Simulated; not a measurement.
Geometry relaxation of Se (part 1 of 2)

Se (2 atoms in the cell), computed with DFT PBE, scalar-relativistic, plane waves, PAW, no spin polarisation.

The structure was made by a generator, so it may or may not be a known phase. Figures and captions count atoms from 1; the log counts them from 0 in places.

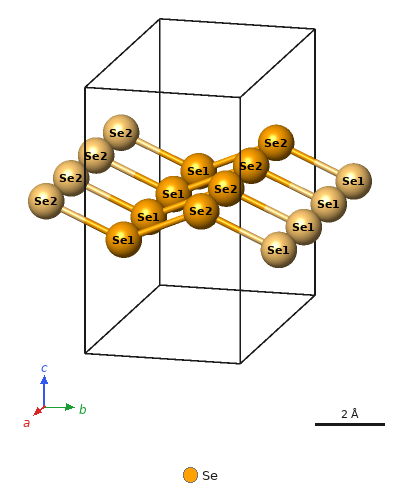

Figure 1. The structure as given in the input (ball-and-stick view of the 3 × 1 repeat of the cell, with the vacuum cut short, seen slightly off an axis; neighbours outside the cell are drawn fainter; atoms are numbered from 1 in the order of the input).

Input file
```yaml
crystal:
  lattice:
    - [2.8066974035, 0.0, 0.0]
    - [0.0, 4.6808467783, 0.0]
    - [0.0, 0.0, 26.02279872]
  atoms:
    - { symbol: Se, position: [-0.0005010568, 0.25, 0.2881013521] }
    - { symbol: Se, position: [1.0005010568, 0.75, 0.3267441214] }
  periodic: [true, true, false]
basis:
  ecutwfc: 420
kpoints:
  mp_grid: { grid: [20, 12, 1] }
hamiltonian:
  xc: pbe
scf:
  occupations: { method: fermi_dirac, width: 0.15 }
output:
  forces: true
  stress: true
  eigenvalues: true
  write_density: true
  write_potential: true
  elf: true
  volumetric_format: npy
relax:
  adjacent_minimum: "off"
  f_tol: 0.001
  max_steps: 60
  cell: { stress_2d_tol: 0.005 }
```

Run on 1 thread of Intel Xeon @ 2.70GHz, 189 GiB of memory available, shared host.

Run as:
```bash
dft run input.yaml --threads 1 --pin off --max-ram 2560MiB --backend cpu --events-out ev --progress --plain --runs-dir out
```

The program's output
```
band count auto-derived: 21 (N_el = 32.0; filled up to band 16; 20 by the electrons, moments and atoms)
Engine: dft, x86_64-unknown-linux-gnu
Pseudopotentials: kind: paw
Pseudopotential: Se, paw, valence charge 16, recommended cutoff 420 eV (normal), Se.paw
Functional definition: PBE
  parameter kappa = 0.804
  parameter beta = 0.06672455060314922
  exchange = pbe_x(kappa = kappa, mu = beta*pi^2/3)
  correlation = pbe_c(beta = beta)
Crystal: 2 atoms, lattice volume = 341.880 Å³
Basis set: ecut = 420 eV, 6689 PW (Γ), exchange–correlation on 40×64×360 points (8 copies of the dense FFT grid, shifted against one another)
Bands: 21, of which v1, the nominal top of the filled ones, is band 16 counted from 1 (15 counted from 0)
Symmetry: 4 space group operations
Space group: P21/m (ITA 11), of the structure as read, at distance tolerance 7.0e-5 Å
k-points: 77 of 240
Non-local potential: Se, projectors of the file, l = 0: 2, l = 1: 2, l = 2: 3, l = 3: 1
PAW form: soft (Blöchl's): semilocal exchange-correlation on the pseudo side does not see the compensation charge
PAW one-centre angular grid: Se, 590 points (default); XC on 64 Gauss nodes
Initial density: superposition of atomic densities (neutral atoms: chi_scale 0, normalization atom), corrected by the library's trained network
Initial wavefunctions: pseudopotential atomic-orbital guess
Functional: x = pbe(κ = 0.804, μ = 0.2195149727645171), c = pbe(β = 0.06672455060314922)
SCF iter   1: F=—  HF=-10937.858029 eV  |F-HF|=—  |Δ(HF+E_count)|=         —  Δρ=5.59e-4  dr2=1.16e-3  ethr=1.77e-3  ⟨swp⟩=9.9  Hψ=10111  notcnv=0
preconditioner: auto → LDOS  [metal: Δε(μ)=0.177 eV  Ē_g=10.791 eV  σ=0.150 eV  W_gap=0.27  n_scr=36 (ndim 8)  ℏωp=7.0 eV  f_vac=0.818  D(μ)=0.83/eV (n_scr^D=4)  β→1.0]
SCF iter   2: F=—  HF=-10937.858180 eV  |F-HF|=—  |Δ(HF+E_count)|=   1.50e-4  Δρ=1.02e-4  dr2=3.46e-5  ethr=3.62e-6  ⟨swp⟩=4.0  Hψ=3669  notcnv=0
SCF iter   3: F=—  HF=-10937.858152 eV  |F-HF|=—  |Δ(HF+E_count)|=   2.80e-5  Δρ=3.60e-5  dr2=7.39e-6  ethr=1.08e-7  ⟨swp⟩=3.0  Hψ=3349  notcnv=0
iter 4 did not close the SCF: its close was put off for the readings that it lacked (scf_convergence_deferred on its scf_iter line)
SCF iter   4: F=-10937.858148 eV  HF=-10937.858148 eV  |F-HF|=1.66e-7  |Δ(HF+E_count)|=   3.42e-6  Δρ=5.79e-6  dr2=7.20e-8  ethr=2.31e-8  ⟨swp⟩=3.0  Hψ=3346  notcnv=0
iter 5 did not close the SCF: its close was put off for the readings that it lacked (scf_convergence_deferred on its scf_iter line)
SCF iter   5: F=-10937.858148 eV  HF=-10937.858148 eV  |F-HF|=2.66e-8  |Δ(HF+E_count)|=   1.41e-7  Δρ=1.34e-6  dr2=3.52e-9  ethr=2.25e-10  ⟨swp⟩=3.1  Hψ=3546  notcnv=0
iter 6 did not close the SCF: its close was put off until two iterations running show no level that it waits for move by more than its bar (scf_convergence_deferred on its scf_iter line)
SCF iter   6: F=-10937.858148 eV  HF=-10937.858148 eV  |F-HF|=2.24e-9  |Δ(HF+E_count)|=   2.43e-8  Δρ=2.61e-7  dr2=2.33e-10  ethr=1.10e-11  ⟨swp⟩=12.8  Hψ=14037  notcnv=0
SCF iter   7: F=-10937.858148 eV  HF=-10937.858148 eV  |F-HF|=3.15e-10  |Δ(HF+E_count)|=   2.17e-9  Δρ=8.27e-8  dr2=2.38e-11  ethr=1.00e-12  ⟨swp⟩=7.5  Hψ=9312  notcnv=0
SCF 1 converged in 7 iterations: F = -10937.858148 eV  dr2 = 2.38e-11
  greatest PAW one-centre occupation: 1.000 electrons in one spin orbital (limit 2), on the Se atom at site 1 (counted from 0), in its partial waves of l = 2
relax step   1: F+E_penalty+E_count = -10937.85814846 eV  Δ(F+E_penalty+E_count) = +0.000e0 eV  max|allowed force component| = 3.061e-2 eV/Å  Δτ_max = 0.0000 Å  P = +0.109 N/m  Ω = 341.880 Å³  fix = [c, alpha, beta]  reactions: c +0.000 N/m; beta +0.000 N/m/rad  (7 SCF iters, dr2 threshold 1.00e-7 eV, accepted)
Crystal: 2 atoms, lattice volume = 343.238 Å³
Basis set: ecut = 420 eV, 6729 PW (Γ), exchange–correlation on 40×64×360 points (8 copies of the dense FFT grid, shifted against one another)
Initial density: handed on by an earlier stage of this run
Initial wavefunctions: those handed on with the density
iter 1 solved again at ethr=7.45e-7 eV; its pass at ethr=3.10e-3 eV (dr2=2.39e-4 eV) is discarded
SCF iter   1: F=—  HF=-10937.858442 eV  |F-HF|=—  |Δ(HF+E_count)|=         —  Δρ=2.49e-4  dr2=2.35e-4  ethr=7.45e-7  ⟨swp⟩=3.7  Hψ=9190  notcnv=0
preconditioner: auto → LDOS  [metal: Δε(μ)=0.029 eV  Ē_g=10.800 eV  σ=0.150 eV  W_gap=0.05  n_scr=36 (ndim 8)  ℏωp=6.9 eV  f_vac=0.818  D(μ)=0.85/eV (n_scr^D=4)  β→1.0]
SCF iter   2: F=—  HF=-10937.858401 eV  |F-HF|=—  |Δ(HF+E_count)|=   4.03e-5  Δρ=1.41e-4  dr2=1.03e-4  ethr=7.34e-7  ⟨swp⟩=2.4  Hψ=2857  notcnv=0
SCF iter   3: F=—  HF=-10937.858369 eV  |F-HF|=—  |Δ(HF+E_count)|=   3.27e-5  Δρ=1.62e-5  dr2=9.48e-7  ethr=3.21e-7  ⟨swp⟩=3.6  Hψ=3025  notcnv=0
SCF iter   4: F=—  HF=-10937.858315 eV  |F-HF|=—  |Δ(HF+E_count)|=   5.40e-5  Δρ=2.13e-6  dr2=1.20e-8  ethr=1.83e-10  ⟨swp⟩=14.9  Hψ=15554  notcnv=0
iter 5 did not close the SCF: its close was put off until two iterations running show no level that it waits for move by more than its bar (scf_convergence_deferred on its scf_iter line)
SCF iter   5: F=-10937.858315 eV  HF=-10937.858315 eV  |F-HF|=5.85e-9  |Δ(HF+E_count)|=   7.41e-8  Δρ=3.51e-7  dr2=2.16e-10  ethr=3.76e-11  ⟨swp⟩=9.5  Hψ=10614  notcnv=0
SCF iter   6: F=-10937.858315 eV  HF=-10937.858315 eV  |F-HF|=4.29e-10  |Δ(HF+E_count)|=   5.59e-9  Δρ=7.51e-8  dr2=1.76e-11  ethr=1.00e-12  ⟨swp⟩=7.2  Hψ=9381  notcnv=0
SCF 2 converged in 6 iterations: F = -10937.858315 eV  dr2 = 1.76e-11
relax step   2: F+E_penalty+E_count = -10937.85831478 eV  Δ(F+E_penalty+E_count) = -1.663e-4 eV  max|allowed force component| = 3.854e-2 eV/Å  Δτ_max = 0.0107 Å  P = +0.036 N/m  Ω = 343.238 Å³  energy of the carried Pulay correction = -1.204e-5 eV  fix = [c, alpha, beta]  reactions: c +0.000 N/m; beta +0.000 N/m/rad  (6 SCF iters, dr2 threshold 5.86e-8 eV, accepted)
Crystal: 2 atoms, lattice volume = 342.965 Å³
iter 1 solved again at ethr=9.37e-8 eV; its pass at ethr=3.10e-3 eV (dr2=3.00e-5 eV) is discarded
SCF iter   1: F=—  HF=-10937.858555 eV  |F-HF|=—  |Δ(HF+E_count)|=         —  Δρ=9.17e-5  dr2=3.01e-5  ethr=9.37e-8  ⟨swp⟩=3.0  Hψ=7893  notcnv=0
preconditioner: auto → LDOS  [metal: Δε(μ)=0.139 eV  Ē_g=10.802 eV  σ=0.150 eV  W_gap=0.22  n_scr=36 (ndim 8)  ℏωp=6.9 eV  f_vac=0.818  D(μ)=0.85/eV (n_scr^D=4)  β→1.0]
SCF iter   2: F=—  HF=-10937.858495 eV  |F-HF|=—  |Δ(HF+E_count)|=   5.96e-5  Δρ=5.47e-5  dr2=1.52e-5  ethr=9.37e-8  ⟨swp⟩=3.3  Hψ=3564  notcnv=0
iter 3 did not close the SCF: its close was put off until two iterations running show no level that it waits for move by more than its bar (scf_convergence_deferred on its scf_iter line)
SCF iter   3: F=-10937.858491 eV  HF=-10937.858490 eV  |F-HF|=1.60e-7  |Δ(HF+E_count)|=   4.63e-6  Δρ=5.20e-6  dr2=7.04e-8  ethr=2.90e-10  ⟨swp⟩=15.6  Hψ=15674  notcnv=0
iter 4 did not close the SCF: its close was put off until two iterations running show no level that it waits for move by more than its bar (scf_convergence_deferred on its scf_iter line)
SCF iter   4: F=-10937.858491 eV  HF=-10937.858491 eV  |F-HF|=1.25e-8  |Δ(HF+E_count)|=   1.66e-7  Δρ=7.31e-7  dr2=1.27e-9  ethr=2.20e-10  ⟨swp⟩=10.5  Hψ=12307  notcnv=0
iter 5 did not close the SCF: its close was put off until two iterations running show no level that it waits for move by more than its bar (scf_convergence_deferred on its scf_iter line)
SCF iter   5: F=-10937.858491 eV  HF=-10937.858491 eV  |F-HF|=1.06e-9  |Δ(HF+E_count)|=   1.19e-8  Δρ=1.50e-7  dr2=5.40e-11  ethr=3.97e-12  ⟨swp⟩=8.6  Hψ=10026  notcnv=0
SCF iter   6: F=-10937.858491 eV  HF=-10937.858491 eV  |F-HF|=3.78e-10  |Δ(HF+E_count)|=  8.26e-10  Δρ=4.02e-8  dr2=2.65e-12  ethr=1.00e-12  ⟨swp⟩=6.5  Hψ=9183  notcnv=0
SCF 3 converged in 6 iterations: F = -10937.858491 eV  dr2 = 2.65e-12
relax step   3: F+E_penalty+E_count = -10937.85849063 eV  Δ(F+E_penalty+E_count) = -1.758e-4 eV  max|allowed force component| = 7.527e-3 eV/Å  Δτ_max = 0.0040 Å  P = +0.032 N/m  Ω = 342.965 Å³  energy of the carried Pulay correction = -9.619e-6 eV  fix = [c, alpha, beta]  reactions: c -0.000 N/m; beta -0.000 N/m/rad  (6 SCF iters, dr2 threshold 9.28e-8 eV, accepted)
Crystal: 2 atoms, lattice volume = 343.093 Å³
Basis set: ecut = 420 eV, 6733 PW (Γ), exchange–correlation on 40×64×360 points (8 copies of the dense FFT grid, shifted against one another)
iter 1 solved again at ethr=4.16e-9 eV; its pass at ethr=3.10e-3 eV (dr2=1.33e-6 eV) is discarded
SCF iter   1: F=—  HF=-10937.858572 eV  |F-HF|=—  |Δ(HF+E_count)|=         —  Δρ=1.29e-5  dr2=6.95e-7  ethr=4.16e-9  ⟨swp⟩=3.9  Hψ=8981  notcnv=0
preconditioner: auto → LDOS  [metal: Δε(μ)=0.139 eV  Ē_g=10.799 eV  σ=0.150 eV  W_gap=0.22  n_scr=36 (ndim 8)  ℏωp=6.9 eV  f_vac=0.818  D(μ)=0.85/eV (n_scr^D=4)  β→1.0]
SCF iter   2: F=—  HF=-10937.858517 eV  |F-HF|=—  |Δ(HF+E_count)|=   5.52e-5  Δρ=7.46e-6  dr2=2.45e-7  ethr=2.17e-9  ⟨swp⟩=2.7  Hψ=3011  notcnv=0
iter 3 did not close the SCF: its close was put off until two iterations running show no level that it waits for move by more than its bar (scf_convergence_deferred on its scf_iter line)
SCF iter   3: F=-10937.858517 eV  HF=-10937.858517 eV  |F-HF|=8.97e-9  |Δ(HF+E_count)|=   2.06e-8  Δρ=9.88e-7  dr2=4.69e-9  ethr=3.87e-11  ⟨swp⟩=13.2  Hψ=14693  notcnv=0
iter 4 did not close the SCF: its close was put off until two iterations running show no level that it waits for move by more than its bar (scf_convergence_deferred on its scf_iter line)
SCF iter   4: F=-10937.858517 eV  HF=-10937.858517 eV  |F-HF|=1.62e-9  |Δ(HF+E_count)|=   9.20e-9  Δρ=1.71e-7  dr2=8.63e-11  ethr=1.47e-11  ⟨swp⟩=8.1  Hψ=10176  notcnv=0
SCF iter   5: F=-10937.858517 eV  HF=-10937.858517 eV  |F-HF|=2.73e-10  |Δ(HF+E_count)|=   1.36e-9  Δρ=3.88e-8  dr2=5.37e-12  ethr=1.00e-12  ⟨swp⟩=6.6  Hψ=9022  notcnv=0
SCF 4 converged in 5 iterations: F = -10937.858517 eV  dr2 = 5.37e-12
relax step   4: F+E_penalty+E_count = -10937.85851688 eV  Δ(F+E_penalty+E_count) = -2.625e-5 eV  max|allowed force component| = 5.391e-4 eV/Å  Δτ_max = 0.0002 Å  P = +0.013 N/m  Ω = 343.093 Å³  energy of the carried Pulay correction = -1.075e-5 eV  fix = [c, alpha, beta]  reactions: c +0.000 N/m; beta -0.000 N/m/rad  (5 SCF iters, dr2 threshold 1.24e-8 eV, accepted)
Crystal: 2 atoms, lattice volume = 343.294 Å³
Basis set: ecut = 420 eV, 6741 PW (Γ), exchange–correlation on 40×64×360 points (8 copies of the dense FFT grid, shifted against one another)
iter 1 solved again at ethr=1.87e-8 eV; its pass at ethr=3.10e-3 eV (dr2=5.98e-6 eV) is discarded
SCF iter   1: F=—  HF=-10937.858593 eV  |F-HF|=—  |Δ(HF+E_count)|=         —  Δρ=2.96e-5  dr2=3.41e-6  ethr=1.87e-8  ⟨swp⟩=3.8  Hψ=8958  notcnv=0
preconditioner: auto → LDOS  [metal: Δε(μ)=0.002 eV  Ē_g=10.799 eV  σ=0.150 eV  W_gap=0.00  n_scr=36 (ndim 8)  ℏωp=6.9 eV  f_vac=0.818  D(μ)=0.85/eV (n_scr^D=4)  β→1.0]
SCF iter   2: F=—  HF=-10937.858538 eV  |F-HF|=—  |Δ(HF+E_count)|=   5.52e-5  Δρ=9.49e-6  dr2=3.85e-7  ethr=1.07e-8  ⟨swp⟩=3.5  Hψ=3108  notcnv=0
SCF iter   3: F=—  HF=-10937.858538 eV  |F-HF|=—  |Δ(HF+E_count)|=   7.29e-8  Δρ=2.63e-6  dr2=3.78e-8  ethr=1.20e-9  ⟨swp⟩=3.2  Hψ=3128  notcnv=0
iter 4 did not close the SCF: its close was put off until two iterations running show no level that it waits for move by more than its bar (scf_convergence_deferred on its scf_iter line)
SCF iter   4: F=-10937.858538 eV  HF=-10937.858538 eV  |F-HF|=6.12e-9  |Δ(HF+E_count)|=   4.53e-8  Δρ=3.82e-7  dr2=5.31e-10  ethr=1.00e-11  ⟨swp⟩=13.2  Hψ=14366  notcnv=0
iter 5 did not close the SCF: its close was put off until two iterations running show no level that it waits for move by more than its bar (scf_convergence_deferred on its scf_iter line)
SCF iter   5: F=-10937.858538 eV  HF=-10937.858538 eV  |F-HF|=8.80e-10  |Δ(HF+E_count)|=   5.33e-9  Δρ=7.33e-8  dr2=1.65e-11  ethr=1.66e-12  ⟨swp⟩=7.3  Hψ=9180  notcnv=0
iter 6 did not close the SCF: its close was put off until two iterations running show no level that it waits for move by more than its bar (scf_convergence_deferred on its scf_iter line)
SCF iter   6: F=-10937.858538 eV  HF=-10937.858538 eV  |F-HF|=3.46e-11  |Δ(HF+E_count)|=  8.00e-10  Δρ=1.58e-8  dr2=7.80e-13  ethr=1.00e-12  ⟨swp⟩=6.7  Hψ=7967  notcnv=0
SCF iter   7: F=-10937.858538 eV  HF=-10937.858538 eV  |F-HF|=3.64e-12  |Δ(HF+E_count)|=  7.09e-11  Δρ=3.64e-9  dr2=1.91e-14  ethr=1.00e-12  ⟨swp⟩=5.7  Hψ=7335  notcnv=0
SCF 5 converged in 7 iterations: F = -10937.858538 eV  dr2 = 1.91e-14
relax step   5: F+E_penalty+E_count = -10937.85853780 eV  Δ(F+E_penalty+E_count) = -2.092e-5 eV  max|allowed force component| = 1.110e-3 eV/Å  Δτ_max = 0.0011 Å  P = -0.006 N/m  Ω = 343.294 Å³  energy of the carried Pulay correction = -1.254e-5 eV  fix = [c, alpha, beta]  reactions: c +0.000 N/m; beta -0.000 N/m/rad  (7 SCF iters, accepted)
Crystal: 2 atoms, lattice volume = 343.176 Å³
iter 1 solved again at ethr=2.88e-9 eV; its pass at ethr=3.10e-3 eV (dr2=9.23e-7 eV) is discarded
SCF iter   1: F=—  HF=-10937.858596 eV  |F-HF|=—  |Δ(HF+E_count)|=         —  Δρ=9.73e-6  dr2=2.94e-7  ethr=2.88e-9  ⟨swp⟩=3.9  Hψ=8986  notcnv=0
preconditioner: auto → LDOS  [metal: Δε(μ)=0.006 eV  Ē_g=10.802 eV  σ=0.150 eV  W_gap=0.01  n_scr=36 (ndim 8)  ℏωp=6.9 eV  f_vac=0.818  D(μ)=0.85/eV (n_scr^D=4)  β→1.0]
SCF iter   2: F=—  HF=-10937.858542 eV  |F-HF|=—  |Δ(HF+E_count)|=   5.41e-5  Δρ=2.85e-6  dr2=2.32e-8  ethr=9.20e-10  ⟨swp⟩=3.9  Hψ=3416  notcnv=0
SCF iter   3: F=—  HF=-10937.858542 eV  |F-HF|=—  |Δ(HF+E_count)|=   1.79e-8  Δρ=5.79e-7  dr2=1.47e-9  ethr=7.26e-11  ⟨swp⟩=2.9  Hψ=3037  notcnv=0
iter 4 did not close the SCF: its close was put off until two iterations running show no level that it waits for move by more than its bar (scf_convergence_deferred on its scf_iter line)
SCF iter   4: F=-10937.858542 eV  HF=-10937.858542 eV  |F-HF|=1.28e-9  |Δ(HF+E_count)|=   5.51e-9  Δρ=1.40e-7  dr2=6.47e-11  ethr=1.55e-12  ⟨swp⟩=14.1  Hψ=11731  notcnv=0
iter 5 did not close the SCF: its close was put off until two iterations running show no level that it waits for move by more than its bar (scf_convergence_deferred on its scf_iter line)
SCF iter   5: F=-10937.858542 eV  HF=-10937.858542 eV  |F-HF|=1.87e-10  |Δ(HF+E_count)|=   1.07e-9  Δρ=2.97e-8  dr2=2.77e-12  ethr=1.00e-12  ⟨swp⟩=6.5  Hψ=8635  notcnv=0
SCF iter   6: F=-10937.858542 eV  HF=-10937.858542 eV  |F-HF|=2.36e-11  |Δ(HF+E_count)|=  2.06e-10  Δρ=6.35e-9  dr2=1.54e-13  ethr=1.00e-12  ⟨swp⟩=6.0  Hψ=7367  notcnv=0
SCF 6 converged in 6 iterations: F = -10937.858542 eV  dr2 = 1.54e-13
relax step   6: F+E_penalty+E_count = -10937.85854156 eV  Δ(F+E_penalty+E_count) = -3.752e-6 eV  max|allowed force component| = 1.003e-3 eV/Å  Δτ_max = 0.0003 Å  P = +0.009 N/m  Ω = 343.176 Å³  energy of the carried Pulay correction = -1.149e-5 eV  fix = [c, alpha, beta]  reactions: c +0.000 N/m; beta +0.000 N/m/rad  (6 SCF iters, accepted)
```

Cost: the PBE cell relaxation behind this (2 atoms in its input) needed 5.5 min of wall time on one thread of Intel Xeon at 2.7 GHz. The machine was shared, so the time is rough. The program was a development build.
